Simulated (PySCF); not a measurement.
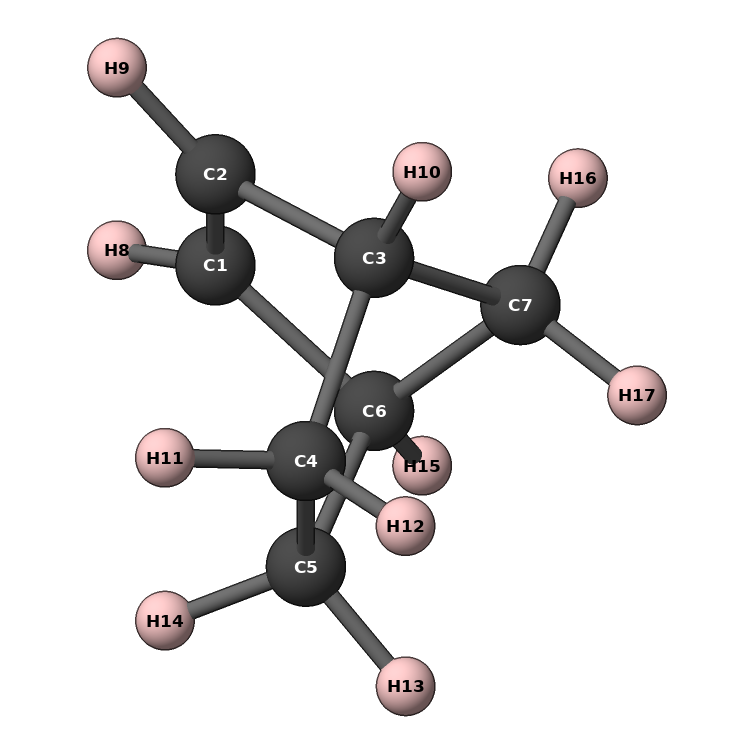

The questions are on isotropic NMR shieldings of the C atoms. The geometry was computed by an optimisation with GFN2-xTB. No frequency run is at hand to confirm it as a minimum. Level of theory: GIAO PBE0/pcSseg-1 NMR shielding, non-relativistic, gas phase (PySCF 2.14.0).

Which C atom is the most shielded (lowest chemical shift)?

Answer. C4, C5 (159.7 to 159.8 ppm).

Which C atom is the least shielded (highest chemical shift)?

Answer. C1, C2 (42.5 ppm).

How wide is the range of C shifts?

Answer. 117.3 ppm.

List the isotropic NMR shieldings of the C atoms.

| atom | σ (ppm) |
| --- | --- |
| C1 | 42.5 |
| C2 | 42.5 |
| C3 | 142.0 |
| C4 | 159.7 |
| C5 | 159.8 |
| C6 | 141.9 |
| C7 | 134.2 |

The PBE0/pcSseg-1 NMR shielding run behind this (17 atoms in its input) needed 20 s (wall time) on one thread (processor not recorded).
